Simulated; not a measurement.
# SiH3+ (triplet): trial inputs and their diagnosis at scale of all distances = 1.985

2 inputs are run for SiH3+ (triplet) as typed; the log has to tell whether the result can be used and what must change.

Method: the settings change from run to run; program: unnamed code, Gaussian basis.

13 further runs of the same task are left out: 10 that didn't finish, 3 set aside as unsound or not needed.

## Step 1: What is computed

The geometry derives from a PBE0/def2-TZVP stationary point (not a proven minimum). All distances are scaled together.

4 atoms, charge 1, spin multiplicity 3.

Atoms are counted from 1 here; the program's logs count them from 0.

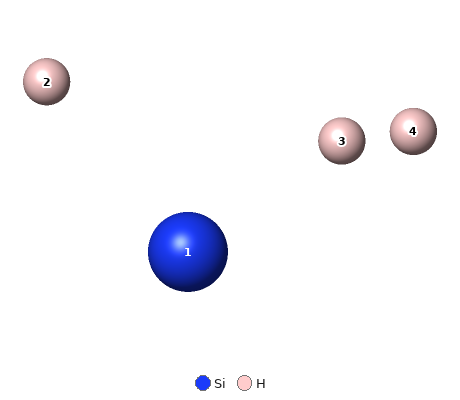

The geometry (silicon blue, hydrogen pink); atoms are numbered from 1 in the order of the file.

## Step 2: Attempt 1

Contents of in.yaml:

```yaml
crystal:
  periodic: [false, false, false]
  atoms:
    - {symbol: Si, position_ang: [0.000000, 0.134286, -0.156243]}
    - {symbol: H, position_ang: [0.000000, -2.432611, -1.634536]}
    - {symbol: H, position_ang: [0.872052, -0.654577, 2.994060]}
    - {symbol: H, position_ang: [-0.872052, -0.654577, 2.994060]}
basis:
  gaussian: {orbitals: STO-3G}
total_charge: 1
magnetization: {spin_polarized: false, initial_magnetization: 2}
correlation: {method: fic_mrcisd_q, electrons: outside_noble_gas, active_space: {window: {electrons: 4, orbitals: 4}, places: [1, 2]}}
```

Run with:

```bash
> dft run in.yaml --threads 1 --pin off --events-out ev --progress --plain --max-ram 2393MiB
```

Standard output:

```text
Error: invalid value for `correlation.active_space`: name one of window, places and ras
```

Run time: 0.03 s. Hardware: 1 thread of Arm Neoverse N1, shared host.

**Diagnosis.** The run was refused. The active space is defined twice. To mend it, keep one definition.

## Step 3: Attempt 2

Contents of in.yaml:

```yaml
crystal:
  periodic: [false, false, false]
  atoms:
    - {symbol: Si, position_ang: [0.000000, 0.134286, -0.156243]}
    - {symbol: H, position_ang: [0.000000, -2.432611, -1.634536]}
    - {symbol: H, position_ang: [0.872052, -0.654577, 2.994060]}
    - {symbol: H, position_ang: [-0.872052, -0.654577, 2.994060]}
basis:
  gaussian: {orbitals: cc-pVDZ}
total_charge: 1
magnetization: {spin_polarized: false, initial_magnetization: 2}
hamiltonian: {xc: pbe0}
correlation: {method: sc_nevpt2, electrons: outside_noble_gas, active_space: {window: {electrons: 4, orbitals: 4}}}
accuracy: high
```

The command is unchanged.

Standard output:

```text
Error: invalid value for `correlation.active_space`: it starts from restricted Hartree–Fock orbitals; set hamiltonian.xc: hf without magnetization.spin_polarized
```

It took 0.03 s on 1 thread of Arm Neoverse N1, shared host.

Diagnosis: The run was refused. An active space is asked on a functional's orbitals. Fix: start from Hartree-Fock.

## Step 4: How the runs ended

| attempt | level | ended | cause | time |
| --- | --- | --- | --- | --- |
| 1 | MRCISD+Q(4,4)/STO-3G | refused | the active space is defined twice | 0.03 s |
| 2 | NEVPT2(4,4)/cc-pVDZ | refused | an active space is asked on a functional's orbitals | 0.03 s |

2 refused.
